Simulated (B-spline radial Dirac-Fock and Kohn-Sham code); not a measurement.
Neutral actinium. The calculation used Dirac partial waves in the static Dirac–Fock field with Furness–McCarthy exchange, no polarisation or absorption (a B-spline radial code).

Predict the main features of the following plot. Differential cross section for elastic electron scattering against angle at 120 keV, computed at the marked angles.

At 120 keV the cross section is 2.50 bohr²/sr at 5°, 2.2 × 10⁻⁴ at 90° and 7.7 × 10⁻⁵ at 175°, without a marked minimum on this grid; the integral is 1.01 bohr².

Here it is:

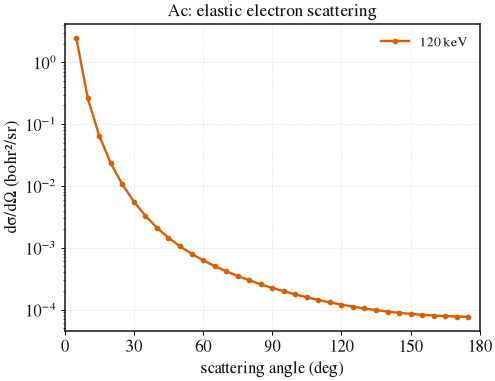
